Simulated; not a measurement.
# Pair distribution of amorphous Si₃Ge

Amorphous Si₃Ge at 3.02 g/cm³. 72 atoms were melted at 3500 K with Tersoff's potential (1989) and cooled to 300 K at 20 K/ps, then annealed at 800 K for 20 ps. After that cell and atoms were relaxed with PBE. g(r) compares the number of pairs at each distance with that of a uniform spread of atoms, here smoothed by 0.09 Å.

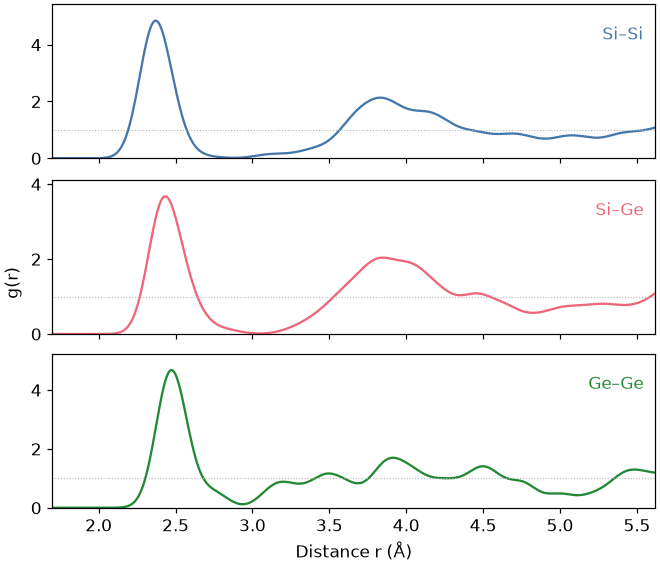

Si–Si bonds average 2.39 Å, Si–Ge bonds 2.48 Å and Ge–Ge bonds 2.52 Å. A Si atom has 3.2 Si and 1.0 Ge neighbours on average. A Ge atom has 2.9 Si and 1.1 Ge neighbours on average. Beyond 5.6 Å, half the width of the box, the cell's own copies would show.

Values given without a source come from calculations.

Run time: 5.7 min on 4 threads of Arm Neoverse V1, shared host (cell relaxation, PBE, Si3Ge, 72 atoms, k-mesh 1×1×1, cutoff 420 eV).
